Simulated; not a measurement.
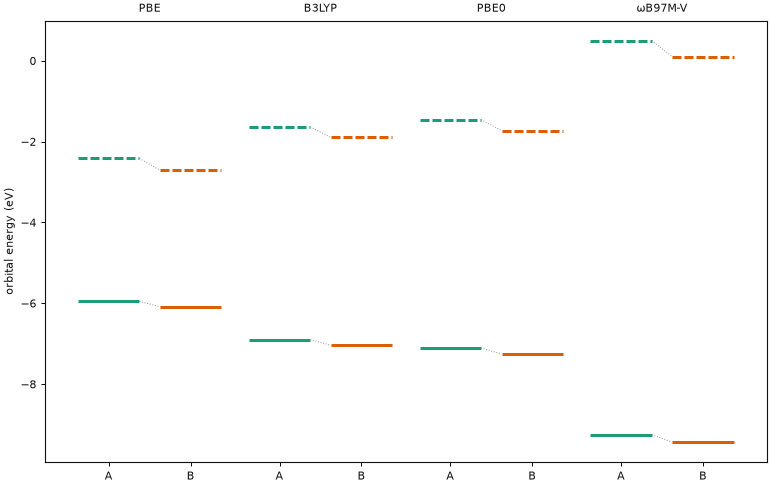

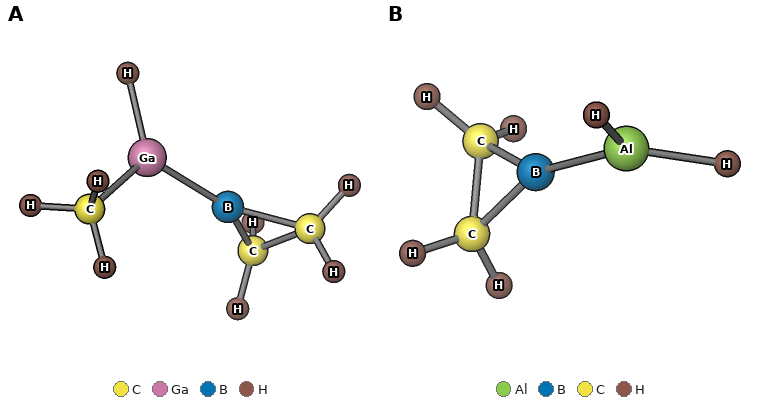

One change: A, C₃H₈BGa (SMILES [CH3][GaH][B]1CC1), becomes B, C₂H₆AlB (SMILES [AlH2][B]1CC1). CH₄Ga (bound through Ga) on B is replaced by AlH₂. HOMO (solid) and LUMO (dashed) computed in def2-TZVPP at PBE0-D4/def2-TZVP geometries, both minima by their frequencies, gas phase. Empty levels above zero depend strongly on the basis.

Q: What does the change do to HOMO and LUMO?

A: PBE: the HOMO falls by 0.13 eV, the LUMO falls by 0.29 eV, and the separation goes from 3.54 to 3.38 eV. B3LYP: the HOMO falls by 0.14 eV, the LUMO falls by 0.26 eV, and the separation goes from 5.26 to 5.15 eV. PBE0: the HOMO falls by 0.15 eV, the LUMO falls by 0.27 eV, and the separation goes from 5.65 to 5.52 eV. ωB97M-V: the HOMO falls by 0.19 eV, the LUMO falls by 0.40 eV, and the separation goes from 9.75 to 9.54 eV.

Q: Do the functionals agree on the effect?

A: They agree on the direction for both levels; the HOMO shift lies between −0.19 and −0.13 eV and the LUMO shift between −0.40 and −0.26 eV, while the separations themselves differ by up to 6.2 eV between functionals.

Note: one conformer of each flexible molecule.
